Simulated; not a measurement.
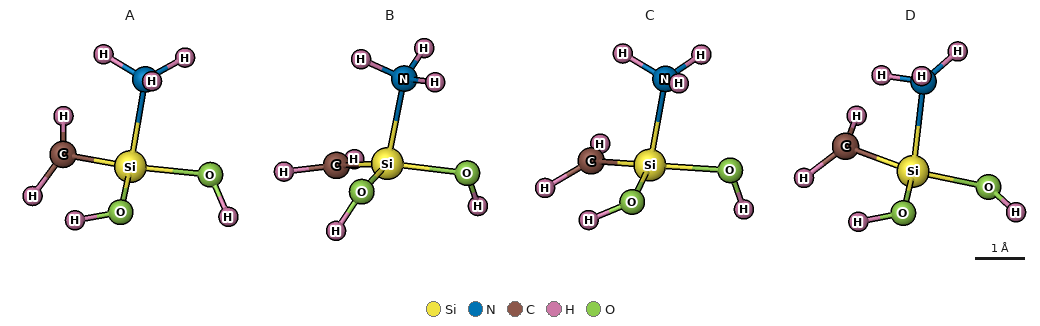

4 geometries from one relaxation of CH$_{7}$NO$_{2}$Si (started from a transition state, displaced along its imaginary mode), in shuffled order. Style: ball-and-stick. Shown at a tilt.

Theory: RKS PBE0-D4/def2-TZVP. Settings: force threshold 0.005 eV/Å; at most 200 steps.

**Order the frames from highest to lowest energy.**

D, A, C, B. They are steps 0, 11, 16, 30, at +15.7 kcal/mol, +5.77 kcal/mol, +2.47 kcal/mol relative to the last. An H atom moves most after the best rigid fit: 1.06 Å. By element the largest moves are H 1.06 Å, O 0.64 Å, C 0.56 Å, N 0.24 Å, Si 0.23 Å. Some distances before and after: H–N 0.943 → 1.015 Å, N–Si 1.984 → 1.956 Å, C–H 1.105 → 1.084 Å, C–Si 1.726 → 1.705 Å. Bond angles that change, for instance: N–Si–C 90.1° → 117.8°, Si–N–H 83.2° → 108.9°, N–Si–O 100.9° → 89.2°. Groups turn about O–Si by about 115°, O–Si by about 50°, N–Si by about 45°. After 27 accepted moves (30 points after the start) the energy has fallen by 15.7 kcal/mol. Largest force component: 4.8 eV/Å at the start, 0.0017 eV/Å at the end. The line search rejected the trial steps at points 5, 10, 20 of the run.

Timing: the PBE0-D4/def2-TZVP run behind this (12 atoms in its input) took 58 s on 8 threads of Arm Neoverse V1. Launch command: `dft run in.yaml --threads 8 --pin off --events-out ev --progress --plain --max-ram 19148MiB`. The host was shared, and the program was a development build.
